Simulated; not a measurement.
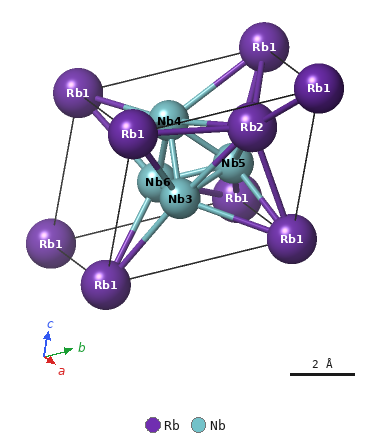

The input geometry (ball-and-stick view of the cell of the calculation, seen slightly off an axis; atoms are numbered from 1 in the order of the input).

# Single-point calculation of RbNb₂

System: RbNb₂ (R3m, 6 atoms in the cell).
Method: DFT PBE, scalar-relativistic, plane waves, PAW, no spin polarisation.

The structure was made by swapping elements on the sites of another compound; it need not be a known phase. It belongs to a series of runs on one base structure; here: the structure that the rattled cubic Laves (C15) type (Fd-3m, No. 227) fell into. Figures and captions count atoms from 1; the log counts them from 0 in places.

## Input
```yaml
crystal:
  lattice:
    - [3.1953951647, 1.8448622585, 5.1823396199]
    - [-3.1953951647, 1.8448622585, 5.1823396199]
    - [0.0, -3.689724517, 5.1823396199]
  atoms:
    - { symbol: Rb, position: [0.0001376587, 0.0001376587, 0.0001376587] }
    - { symbol: Rb, position: [0.7506322473, 0.7506322473, 0.7506322473] }
    - { symbol: Nb, position: [0.8050854275, 0.3985372013, 0.3985372013] }
    - { symbol: Nb, position: [0.3985372013, 0.3985372013, 0.8050854275] }
    - { symbol: Nb, position: [0.3985372013, 0.8050854275, 0.3985372013] }
    - { symbol: Nb, position: [0.3974307701, 0.3974307701, 0.3974307701] }
basis:
  ecutwfc: 420
kpoints:
  mp_grid: { grid: [6, 6, 6] }
hamiltonian:
  xc: pbe
scf:
  occupations: { method: gaussian, width: 0.1 }
  lower_state_search: "off"
output:
  forces: true
  stress: true
  eigenvalues: true
```

Launched with:
```bash
dft run input.yaml --threads 1 --pin off --max-ram 2560MiB --backend cpu --events-out ev --progress --plain --runs-dir out
```

## The program's output
```
Engine: dft, x86_64-unknown-linux-gnu
Pseudopotentials: kind: paw
Pseudopotential: Rb, paw, valence charge 9, recommended cutoff 420 eV (normal), Rb.paw
Pseudopotential: Nb, paw, valence charge 13, recommended cutoff 420 eV (normal), Nb.paw
Functional definition: PBE
  parameter kappa = 0.804
  parameter beta = 0.06672455060314922
  exchange = pbe_x(kappa = kappa, mu = beta*pi^2/3)
  correlation = pbe_c(beta = beta)
Crystal: 6 atoms, lattice volume = 183.301 Å³
Basis set: ecut = 420 eV, 3605 PW (Γ), exchange–correlation on 90×90×90 points (8 copies of the dense FFT grid, shifted against one another)
Bands: 42, of which v1, the nominal top of the filled ones, is band 35 counted from 1 (34 counted from 0)
Symmetry: 6 space group operations
Space group: R3m (ITA 160), of the structure as read, at distance tolerance 5.7e-5 Å
k-points: 32 of 216 (time reversal used)
Non-local potential: Rb, projectors of the file, l = 0: 3, l = 1: 2, l = 2: 2
Non-local potential: Nb, projectors of the file, l = 0: 3, l = 1: 2, l = 2: 2, l = 3: 1
PAW form: soft (Blöchl's): semilocal exchange-correlation on the pseudo side does not see the compensation charge
PAW one-centre angular grid: Rb, 110 points (default); XC on 64 Gauss nodes
PAW one-centre angular grid: Nb, 590 points (default); XC on 64 Gauss nodes
Initial density: superposition of atomic densities (neutral atoms: chi_scale 0, normalization atom), corrected by the library's trained network
Initial wavefunctions: pseudopotential atomic-orbital guess
Functional: x = pbe(κ = 0.804, μ = 0.2195149727645171), c = pbe(β = 0.06672455060314922)
SCF iter   1: F=—  HF=-24735.638511 eV  |F-HF|=—  |Δ(HF+E_count)|=         —  Δρ=1.20e-2  dr2=2.36e-1  ethr=1.77e-3  ⟨swp⟩=6.2  Hψ=5505  notcnv=0
preconditioner: auto → Kerker (q_TF=auto, 2.324 Å⁻¹)  [metal: Δε(μ)=0.029 eV  Ē_g=5.896 eV  σ=0.100 eV  W_gap=0.16  n_scr=50 (ndim 8)  ℏωp=16.0 eV  f_vac=0.000  D(μ)=4.41/eV (n_scr^D=26)]
SCF iter   2: F=—  HF=-24735.609649 eV  |F-HF|=—  |Δ(HF+E_count)|=   2.89e-2  Δρ=6.37e-3  dr2=7.82e-2  ethr=3.37e-4  ⟨swp⟩=1.3  Hψ=1611  notcnv=0
SCF iter   3: F=—  HF=-24735.597061 eV  |F-HF|=—  |Δ(HF+E_count)|=   1.26e-2  Δρ=8.96e-4  dr2=3.00e-3  ethr=1.12e-4  ⟨swp⟩=2.0  Hψ=1640  notcnv=0
SCF iter   4: F=—  HF=-24735.596697 eV  |F-HF|=—  |Δ(HF+E_count)|=   3.64e-4  Δρ=3.14e-4  dr2=5.23e-4  ethr=4.29e-6  ⟨swp⟩=2.4  Hψ=1770  notcnv=0
SCF iter   5: F=—  HF=-24735.596579 eV  |F-HF|=—  |Δ(HF+E_count)|=   1.18e-4  Δρ=1.14e-4  dr2=5.81e-5  ethr=7.46e-7  ⟨swp⟩=2.0  Hψ=1705  notcnv=0
SCF iter   6: F=—  HF=-24735.596741 eV  |F-HF|=—  |Δ(HF+E_count)|=   1.62e-4  Δρ=3.51e-5  dr2=5.64e-6  ethr=8.31e-8  ⟨swp⟩=2.0  Hψ=1770  notcnv=0  defer=41
SCF iter   7: F=—  HF=-24735.596741 eV  |F-HF|=—  |Δ(HF+E_count)|=   8.02e-7  Δρ=1.14e-5  dr2=4.92e-7  ethr=8.05e-9  ⟨swp⟩=2.0  Hψ=1777  notcnv=0  defer=41
SCF iter   8: F=-24735.596741 eV  HF=-24735.596741 eV  |F-HF|=1.31e-8  |Δ(HF+E_count)|=   3.60e-8  Δρ=3.39e-6  dr2=3.74e-8  ethr=1.43e-10  ⟨swp⟩=11.1  Hψ=5881  notcnv=0
SCF 1 converged in 8 iterations: F = -24735.596741 eV  dr2 = 3.74e-8
  greatest PAW one-centre occupation: 0.998 electrons in one spin orbital (limit 2), on the Nb atom at site 5 (counted from 0), in its partial waves of l = 0
SCF converged after 8 iterations
Free energy (F): -24735.596741 eV
Harris-Foulkes:  -24735.596741 eV  (|F-HF|=1.31e-8)
Internal energy: -24735.574259 eV  (E = F + TS)
E sigma→0 (E₀):  -24735.585500 eV
Entropy (-TS):   -0.022481 eV (-3.747 meV/atom)
Fermi energy:    9.203465 eV
--- Per-component energies (eV) ---
  E_band       = -800.276253
  E_kinetic    = 1960.732565
  E_local      = -6029.179448  (includes V_loc(G=0)·N_el)
  E_nonlocal   = 839.391006
  E_hartree    = 2026.813588
  E_xc         = -956.292708
  E_vxc        = -1116.214210  (∫ρ·V_xc dr)
  E_paw        = -17532.803338  (= ΣΔE_a)
  E_vpaw       = -508.632062  (= ΣTr[D̂ρ^β])
  E_aug_tail   = 0.000025  (compensation charges beyond the density's cutoff)
  E_ewald      = -5044.235950
  E_smearing   = -0.022481  (= −TS)
  E_closure    = 0.000000  (closes the sum)
  Σ components = -24735.596741   (vs F -24735.596741, Δ=0.00e0)
--- Forces (eV/Å), atoms counted from 1 ---
  atom   1  Rb    -0.00000000     0.00000000     0.00067339
  atom   2  Rb     0.00000000    -0.00000000    -0.00257402
  atom   3  Nb    -0.03183498    -0.01837993    -0.01033496
  atom   4  Nb     0.00000000     0.03675987    -0.01033496
  atom   5  Nb     0.03183498    -0.01837993    -0.01033496
  atom   6  Nb     0.00000000    -0.00000000     0.03283476
  max |Σ_I F_I| component: 7.07e-5 eV/Å
--- Stress (GPa, compression-positive) ---
       -0.074112      -0.000000      -0.000000
       -0.000000      -0.074112       0.000000
        0.000000       0.000000      -0.039392
  P = ⅓ Tr σ = -0.0625 GPa (-0.625 kbar)
--- Band table (eV; the first three rows and the last of 32) ---
  k-point 0: bands = ["-45.4813", "-45.1856", "-45.1827", "-45.1827", "-22.5296", "-21.8000", "-21.7986", "-21.7986", "-21.5664", "-21.5664", "-21.0051", "-21.0051", "-21.0030", "-20.8535", "-20.8514", "-20.8514", "-18.0402", "-17.7617", "-2.3204", "-2.3063", "-2.3063", "-1.9473", "-1.9473", "-1.9445", "5.0794", "6.2822", "7.1541", "7.1541", "7.1605", "8.2414", "8.2414", "8.2752", "8.2752", "8.2899", "10.3733", "10.3733", "10.3947", "10.3947", "10.4390", "11.4908", "11.4940", "11.4940"]
  k-point 1: bands = ["-45.4808", "-45.1857", "-45.1831", "-45.1827", "-22.5234", "-21.7975", "-21.7963", "-21.7957", "-21.5650", "-21.5648", "-21.0087", "-21.0068", "-21.0046", "-20.8619", "-20.8548", "-20.8529", "-18.0390", "-17.7624", "-2.3252", "-2.3117", "-2.3078", "-1.9547", "-1.9402", "-1.9376", "5.2855", "6.3997", "7.1923", "7.2418", "7.2476", "8.1783", "8.2350", "8.2431", "8.3656", "8.3694", "9.9848", "10.2539", "10.2654", "10.3376", "10.3659", "11.0215", "11.3991", "11.4055"]
  k-point 2: bands = ["-45.4798", "-45.1860", "-45.1839", "-45.1827", "-22.5109", "-21.7937", "-21.7904", "-21.7898", "-21.5620", "-21.5615", "-21.0163", "-21.0138", "-21.0048", "-20.8826", "-20.8579", "-20.8559", "-18.0367", "-17.7638", "-2.3351", "-2.3241", "-2.3217", "-1.9530", "-1.9269", "-1.9240", "5.7834", "6.7086", "7.2635", "7.4357", "7.4411", "7.9369", "8.2317", "8.2359", "8.6045", "8.6100", "9.1652", "9.9460", "9.9611", "10.0877", "10.2031", "10.2264", "11.1982", "11.2172"]
  k-point 31: bands = ["-45.4791", "-45.1879", "-45.1827", "-45.1827", "-22.5030", "-21.7924", "-21.7858", "-21.7858", "-21.5596", "-21.5596", "-21.0209", "-21.0209", "-21.0029", "-20.8971", "-20.8578", "-20.8578", "-18.0353", "-17.7647", "-2.3514", "-2.3288", "-2.3288", "-1.9422", "-1.9180", "-1.9180", "6.1064", "7.0796", "7.3979", "7.4989", "7.5528", "7.5528", "8.2423", "8.2423", "8.8064", "8.8093", "8.8093", "9.6677", "9.7153", "9.7153", "10.1104", "10.1104", "11.0097", "11.0097"]
```

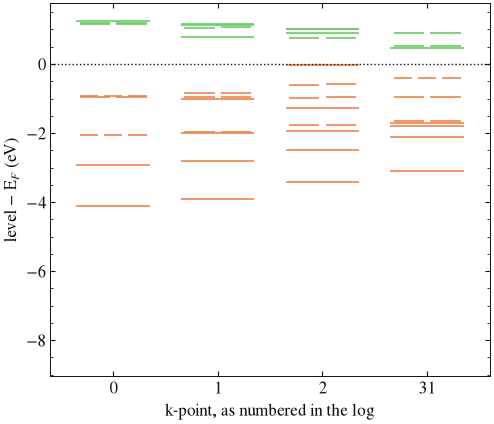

Kohn–Sham levels near the Fermi level (dotted) at the few k-points that the log prints; levels within 0.02 eV of each other stand side by side. The system is metallic on the full mesh.

## Summary

- outcome: converged
- space group (tolerance 0.01 Å): R3m (160)
- electrons treated: 70
- free energy: −24735.5967 eV
- Fermi energy: 9.203 eV
- gap on the k-point mesh: none (metallic)
- pressure: −0.06 GPa
- largest force (length of the vector): 0.038 eV/Å
- hardware: 1 thread of Intel Xeon (Granite Rapids), 192 GiB of memory available, shared host
- wall time: 8.8 s
- peak memory: 0.52 GiB
